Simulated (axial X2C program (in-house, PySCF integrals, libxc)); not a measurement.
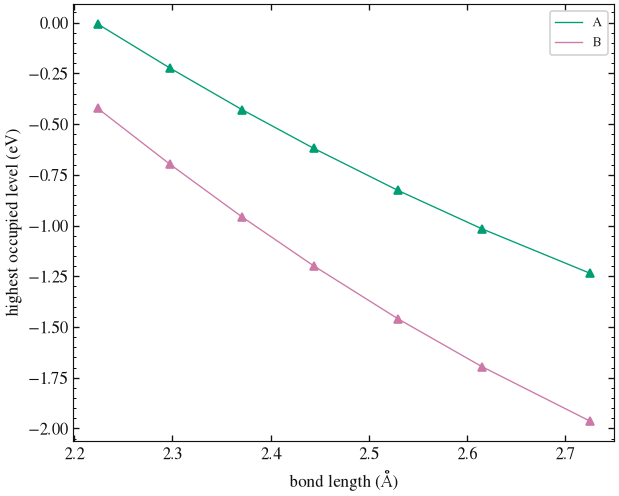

Highest occupied level of AtF⁻ without and with spin-orbit coupling, each for the lowest determinant of its search. Two-component run: Diatomic molecule, all-electron two-component X2C with atomic mean field, collinear spin, one determinant with the occupation by ω held, closed shells restricted. Computed with an in-house axial X2C program; basis dyall-acv3z and dyall-av3z; with the Gaunt term; method PBE0; charged fragment F-; Ω = 1/2. The other run uses one-electron spin-free X2C with complex orbitals, without the two-electron relativistic terms, so the difference isn't spin-orbit coupling alone; electrons beyond closed shells σ↑. Straight lines join the computed points.

The curves are spin-free and two-component. Which is which?

A: two-component (−1.24 eV at 2.73 Å); B: spin-free (−1.96 eV at 2.73 Å).

Caveats, for all or some of the runs: functional without a current term on a determinant with orbital currents, of the molecule or an atom.

Run times: of two timed runs behind this (inputs of 2 atoms), the shorter took 5 s of wall time and the longer 7.7 s, on one thread of AMD EPYC 9B14 (Zen 4). The hosts were shared, so the times are rough.
